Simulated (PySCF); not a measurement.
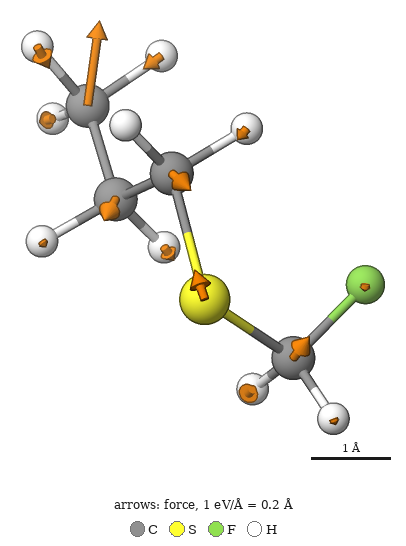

Starting geometry of C$_{4}$H$_{9}$FS with the computed forces as orange arrows. The picture is a ball-and-stick view, seen from a free direction.

The start comes from MMFF94s. Its atoms were then displaced at random by about 0.03 Å.

Method: PySCF 2.14.0, density-fitted response routines, PBE0-D3(BJ)/def2-SVP geometry optimisation, gas phase. 

### Is this structure relaxed? If not, where do the atoms go?

It isn't relaxed: the largest force vector, on a C atom, is 5.54 eV/Å. The final displacements have little in common with the starting forces (cosine between the two patterns 0.13). Over 12 geometry steps the energy falls by 0.701 eV. The atom that moves furthest after the best rigid fit is the F atom (0.71 Å). Largest moves by element: F 0.71 Å, H 0.56 Å, C 0.17 Å, S 0.13 Å. Among the contacts that change: C–S 1.970 → 1.818 Å, C–C 1.427 → 1.522 Å, C–H 1.165 → 1.102 Å, C–H 1.054 → 1.103 Å. Bond angles that change, for instance: H–C–H 102.1° → 107.4°, H–C–H 103.1° → 107.6°, C–C–H 106.8° → 110.3°. Among other motions, groups turn about C–S by about 25°. The run took 86 s on 1 thread of Arm Neoverse V1 (shared host).
